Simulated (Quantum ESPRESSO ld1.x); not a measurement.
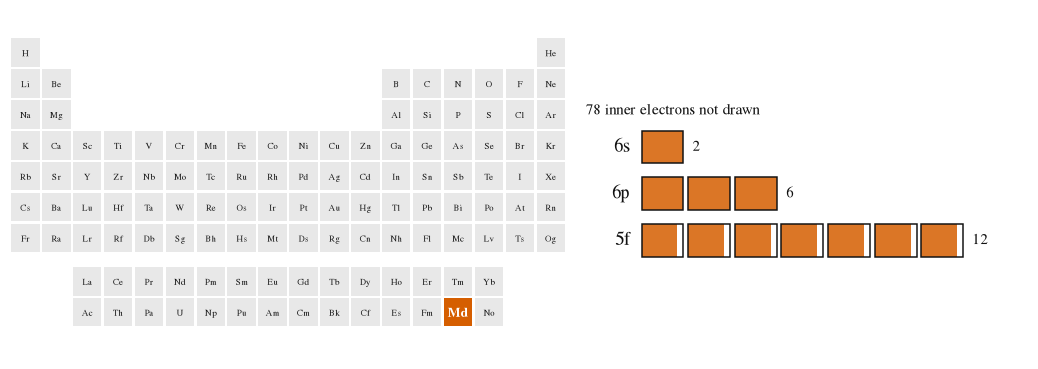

Left, the place of mendelevium in the periodic table; right, the outer shells as the input fills them: a box for each of the 2l + 1 orbitals, shaded by the share of the shell that is filled, with the electron count at the right.

## Atomic calculation for Md³⁺

Md³⁺, configuration typed as [Rn] 5f12. Level asked for: radial all-electron Kohn-Sham run of Quantum ESPRESSO ld1.x with rel=2, lsd=1, dft='PBESOL' as typed.

### Input file
```
 &input
    zed=101.0,
    iswitch=1,
    rel=2,
    lsd=1,
    dft='PBESOL',
    config='[Rn] 5f12',
    verbosity='high',
    prefix='ld1',
    max_out_wfc=37,
    file_charge='ld1.rho',
 /
```

Hardware: 1 CPU thread, shared host.

Launched with:
```bash
OMP_NUM_THREADS=1 ld1.x < ld1.in > ld1.out
```

### The program's output
```
     Program LD1 v.7.5 starts

 %%%%%%%%%%%%%%%%%%%%%%%%%%%%%%%%%%%%%%%%%%%%%%%%%%%%%%%%%%%%%%%%%%%%%%%%%%%%%%
     Error in routine ld1_readin (1):
     local spin density and spin-orbit not allowed
 %%%%%%%%%%%%%%%%%%%%%%%%%%%%%%%%%%%%%%%%%%%%%%%%%%%%%%%%%%%%%%%%%%%%%%%%%%%%%%

     stopping ...
```

### What the run reported

- outcome: refused by the program

### Diagnosis

The input is odd on purpose: spin with Dirac. The program refused the input: “Error in routine ld1_readin (1): local spin density and spin-orbit not allowed”.

The run behind this lasted 0.5 s of wall time on one thread of Intel Xeon at 2.6 GHz. The machine was shared with other jobs. The version of Quantum ESPRESSO was 7.5.
